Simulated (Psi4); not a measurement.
# OCS (carbonyl sulfide): B2PLYP/def2-TZVP (density fitting for correlation)

Aim: the vertical ionisation energy of OCS (carbonyl sulfide) at B2PLYP/def2-TZVP (density fitting for correlation), from 2 runs. 

The calculation is run with Psi4 1.11.

4 further runs of the same task are left out: 1 that didn't finish, 3 set aside as unsound or not needed.

## (1) The molecule

OCS: 3 atoms, total charge 0, spin state singlet. SMILES: `O=C=S`. The shape is that of a PBE0-D4/def2-TZVP optimisation.

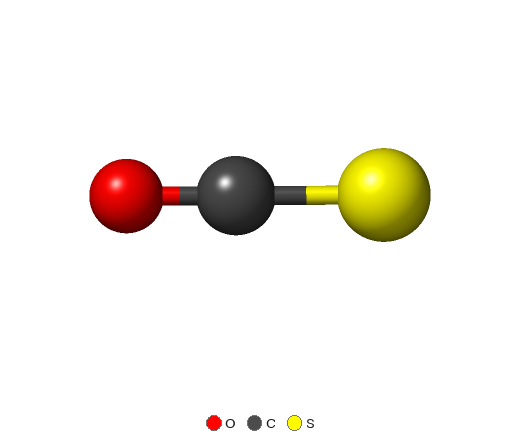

Viewed from a chosen angle; oxygen red, carbon dark grey, sulfur yellow.

## (2) A single-point energy at B2PLYP/def2-TZVP (density fitting for correlation)

Input file job.py:

```python
import psi4

psi4.set_memory('2200 MB')
psi4.set_num_threads(1)
psi4.set_output_file('psi4.out', False)

molecule = psi4.geometry("""
0 1
O      0.921990     0.684410     0.582150
C      0.096740     0.071800     0.061080
S     -1.018720    -0.756210    -0.643230
units angstrom
symmetry c1
no_reorient
no_com
""")

options = {'basis': 'def2-TZVP', 'reference': 'rks', 'puream': True, 'e_convergence': 1e-09, 'd_convergence': 1e-08, 'scf_type': 'pk', 'dft_radial_points': 99, 'dft_spherical_points': 590, 'num_frozen_docc': 7}
psi4.set_options(options)

E = psi4.energy("b2plyp")
print('E =', round(E, 9))
```

Launch:

```bash
$ python job.py
```

psi4.out:

```text
Psi4 1.11 release

   => Loading Basis Set <=

    Name: DEF2-TZVP
    Role: ORBITAL
    Keyword: BASIS

         ---------------------------------------------------------
                                   SCF
                              RKS Reference
                        1 Threads,   2098 MiB Core
         ---------------------------------------------------------

  ==> Geometry <==

    Molecular point group: c1
    Full point group: C_inf_v

    Geometry (in Angstrom), charge = 0, multiplicity = 1:

       Center              X                  Y                   Z               Mass
    ------------   -----------------  -----------------  -----------------  -----------------
         O            0.921990000000     0.684410000000     0.582150000000    15.994914619570
         C            0.096740000000     0.071800000000     0.061080000000    12.000000000000
         S           -1.018720000000    -0.756210000000    -0.643230000000    31.972071174400

  Running in c1 symmetry.

  Rotational constants: A = ************  B =      0.18440  C =      0.18440 [cm^-1]
  Rotational constants: A = ************  B =   5528.06859  C =   5528.06859 [MHz]
  Nuclear repulsion =   79.654995893813862

  Charge       = 0
  Multiplicity = 1
  Electrons    = 30
  Nalpha       = 15
  Nbeta        = 15

  ==> Algorithm <==

  SCF Algorithm Type is PK.
  DIIS enabled.
  MOM disabled.
  Fractional occupation disabled.
  Guess Type is SAD.
  Energy threshold   = 1.00e-09
  Density threshold  = 1.00e-08
  Integral threshold = 1.00e-12

  ==> Primary Basis <==

  Basis Set: DEF2-TZVP
    Blend: DEF2-TZVP
    Number of shells: 35
    Number of basis functions: 99
    Number of Cartesian functions: 114
    Spherical Harmonics?: true
    Max angular momentum: 3

  ==> DFT Potential <==

   => LibXC <=

    Version 7.1.2

   => Composite Functional: B2PLYP <=

    B2PLYP Double Hybrid Exchange-Correlation Functional

    Deriv               =              1
    GGA                 =           TRUE
    Meta                =          FALSE

    Exchange Hybrid     =           TRUE
    MP2 Hybrid          =           TRUE

   => Exchange Functionals <=

    0.4700     XC_GGA_X_B88

   => Exact (HF) Exchange <=

    0.5300               HF

   => Correlation Functionals <=

    0.7300     XC_GGA_C_LYP

   => MP2 Correlation <=

    0.2700       MP2

   => LibXC Density Thresholds  <==

    XC_GGA_C_LYP:  1.00E-14
    XC_GGA_X_B88:  1.00E-15

   => Molecular Quadrature <=

    Radial Scheme          =       TREUTLER
    Pruning Scheme         =           NONE
    Nuclear Scheme         =       TREUTLER

    Blocking Scheme        =         OCTREE
    BS radius alpha        =              1
    Pruning alpha          =              1
    Radial Points          =             99
    Spherical Points       =            590
    Total Points           =         165484
    Total Blocks           =           1278
    Max Points             =            256
    Max Functions          =             97
    Weights Tolerance      =       1.00E-15

  ==> Integral Setup <==

  Using in-core PK algorithm.
   Calculation information:
      Number of atoms:                   3
      Number of AO shells:              35
      Number of primitives:             67
      Number of atomic orbitals:       114
      Number of basis functions:        99

      Integral cutoff                 1.00e-12
      Number of threads:                 1

  Performing in-core PK
  Using 24507450 doubles for integral storage.
  We computed 182165 shell quartets total.
  Whereas there are 198765 unique shell quartets.

  ==> DiskJK: Disk-Based J/K Matrices <==

    J tasked:                  Yes
    K tasked:                  Yes
    wK tasked:                  No
    Memory [MiB]:             1175
    Schwarz Cutoff:          1E-12

  Cached 100.0% of DFT collocation blocks in 0.389 [GiB].

  Minimum eigenvalue in the overlap matrix is 7.4308669350E-04.
  Reciprocal condition number of the overlap matrix is 1.4179840027E-04.
    Using symmetric orthogonalization.

  ==> Pre-Iterations <==

  SCF Guess: Superposition of Atomic Densities via on-the-fly atomic UHF (no occupation information).

   -------------------------
    Irrep   Nso     Nmo
   -------------------------
     A         99      99
   -------------------------
    Total      99      99
   -------------------------

  ==> Iterations <==

                        Total Energy        Delta E     RMS |[F,P]|

   @RKS iter SAD:  -510.76111619955242   -5.10761e+02   0.00000e+00
   @RKS iter   1:  -511.13321595145862   -3.72100e-01   5.16071e-03 DIIS/ADIIS
   @RKS iter   2:  -511.03776416896159    9.54518e-02   6.96869e-03 DIIS/ADIIS
   @RKS iter   3:  -511.21517016954226   -1.77406e-01   1.12948e-03 DIIS/ADIIS
   @RKS iter   4:  -511.21985689996910   -4.68673e-03   1.29817e-04 DIIS/ADIIS
   @RKS iter   5:  -511.21995765984582   -1.00760e-04   4.09285e-05 DIIS
   @RKS iter   6:  -511.21996523135090   -7.57151e-06   2.21345e-05 DIIS
   @RKS iter   7:  -511.21996819038696   -2.95904e-06   5.31902e-06 DIIS
   @RKS iter   8:  -511.21996836841021   -1.78023e-07   5.64548e-07 DIIS
   @RKS iter   9:  -511.21996837052342   -2.11321e-09   1.52528e-07 DIIS
   @RKS iter  10:  -511.21996837063693   -1.13516e-10   3.54216e-08 DIIS
   @RKS iter  11:  -511.21996837064256   -5.62750e-12   2.61185e-09 DIIS
  Energy and wave function converged.

  ==> Post-Iterations <==

   Electrons on quadrature grid:
      Ntotal   =   29.9999999938 ; deviation = -6.184e-09

    Orbital Energies [Eh]
    ---------------------

    Doubly Occupied:

       1A    -90.187793     2A    -19.818173     3A    -10.794845
       4A     -8.394480     5A     -6.241285     6A     -6.236547
       7A     -6.236547     8A     -1.299022     9A     -0.938248
      10A     -0.648921    11A     -0.559242    12A     -0.559242
      13A     -0.544810    14A     -0.354922    15A     -0.354922

    Virtual:

      16A      0.023343    17A      0.023343    18A      0.084089
      19A      0.138448    20A      0.185939    21A      0.247529
      22A      0.247529    23A      0.341856    24A      0.349901
      25A      0.349901    26A      0.389602    27A      0.389602
      28A      0.449877    29A      0.526781    30A      0.526781
      31A      0.603443    32A      0.608886    33A      0.608886
      34A      0.729770    35A      0.729770    36A      0.786986
      37A      0.886257    38A      0.986417    39A      1.182920
      40A      1.182920    41A      1.273419    42A      1.464379
      43A      1.479917    44A      1.479917    45A      1.548978
      46A      1.548978    47A      1.575367    48A      1.575367
      49A      1.589582    50A      1.589582    51A      1.635124
      52A      1.745467    53A      1.745467    54A      1.887320
      55A      1.887320    56A      1.892922    57A      1.892922
      58A      1.921292    59A      2.083906    60A      2.083906
      61A      2.385026    62A      2.385026    63A      2.399399
      64A      2.441344    65A      2.719598    66A      2.719598
      67A      2.775296    68A      3.000537    69A      3.000537
      70A      3.014586    71A      3.014586    72A      3.098272
      73A      3.098272    74A      3.151536    75A      3.336152
      76A      3.336152    77A      3.497331    78A      3.937755
      79A      3.937755    80A      4.070009    81A      4.871379
      82A      5.267735    83A      5.267735    84A      5.668828
      85A      5.668828    86A      6.448591    87A      6.448591
      88A      6.544137    89A      6.544137    90A      6.679430
      91A      6.924848    92A      6.924848    93A      7.283901
      94A      9.132973    95A      9.132973    96A      9.633220
      97A     20.855716    98A     23.082302    99A     44.397937

    Final Occupation by Irrep:
              A
    DOCC [    15 ]
    NA   [    15 ]
    NB   [    15 ]

  @RKS Final Energy:  -511.21996837064256

   => Energetics <=

    Nuclear Repulsion Energy =             79.6549958938138616
    One-Electron Energy =                -861.8578577641155789
    Two-Electron Energy =                 289.9199237352485738
    DFT Exchange-Correlation Energy =     -18.9370302355894005
    Empirical Dispersion Energy =           0.0000000000000000
    VV10 Nonlocal Energy =                  0.0000000000000000
    Total Energy =                       -511.2199683706425617

Computation Completed

Properties will be evaluated at   0.000000,   0.000000,   0.000000 [a0]

Properties computed using the SCF density matrix

 Multipole Moments:

 ------------------------------------------------------------------------------------
     Multipole            Electronic (a.u.)      Nuclear  (a.u.)        Total (a.u.)
 ------------------------------------------------------------------------------------

 L = 1.  Multiply by 2.5417464519 to convert [e a0] to [Debye]
 Dipole X            :         15.5538117          -15.7662874           -0.2124757
 Dipole Y            :         11.5458735          -11.7036030           -0.1577295
 Dipole Z            :          9.8209181           -9.9550772           -0.1341591
 Magnitude           :                                                    0.2966870

 ------------------------------------------------------------------------------------

	total time  =          7 seconds =       0.12 minutes

   => Loading Basis Set <=

    Name: (DEF2-TZVP AUX)
    Role: RIFIT
    Keyword: DF_BASIS_MP2

	 --------------------------------------------------------
	                          DF-MP2
	      2nd-Order Density-Fitted Moller-Plesset Theory
	              RMP2 Wavefunction,   1 Threads

	 --------------------------------------------------------

   => Auxiliary Basis Set <=

  Basis Set: (DEF2-TZVP AUX)
    Blend: DEF2-TZVP-RI
    Number of shells: 73
    Number of basis functions: 265
    Number of Cartesian functions: 336
    Spherical Harmonics?: true
    Max angular momentum: 4

	 --------------------------------------------------------
	                 NBF =    99, NAUX =   265
	 --------------------------------------------------------
	   CLASS    FOCC     OCC    AOCC    AVIR     VIR    FVIR
	   PAIRS       7      15       8      84      84       0
	 --------------------------------------------------------

	-----------------------------------------------------------
	 ==================> DF-MP2 Energies <====================
	-----------------------------------------------------------
	 Reference Energy          =    -511.2199683706425617 [Eh]
	 Singles Energy            =      -0.0000000000000000 [Eh]
	 Same-Spin Energy          =      -0.1820451213659083 [Eh]
	 Opposite-Spin Energy      =      -0.4928111125372849 [Eh]
	 Correlation Energy        =      -0.6748562339031933 [Eh]
	 Total Energy              =    -511.8948246045457608 [Eh]
	-----------------------------------------------------------
	 ================> DF-SCS-MP2 Energies <==================
	-----------------------------------------------------------
	 SCS Same-Spin Scale       =       0.3333333333333333 [-]
	 SCS Opposite-Spin Scale   =       1.2000000000000000 [-]
	 SCS Same-Spin Energy      =      -0.0606817071219694 [Eh]
	 SCS Opposite-Spin Energy  =      -0.5913733350447419 [Eh]
	 SCS Correlation Energy    =      -0.6520550421667113 [Eh]
	 SCS Total Energy          =    -511.8720234128092557 [Eh]
	-----------------------------------------------------------

    B2PLYP Energy Summary
    ---------------------
    DFT Reference Energy                  =  -511.2199683706425617
    Scaled MP2 Correlation                =    -0.1822111831538622
    @Final double-hybrid DFT total energy =  -511.4021795537964294

	total time  =          0 seconds =       0.00 minutes
```

Standard output:

```text
E = -511.402179554
```

Run time: 8.4 s. Hardware: 1 thread of AMD EPYC 7B13 (Zen 3), shared host; peak memory 0.8 GiB.

[end of part 1 of 2]
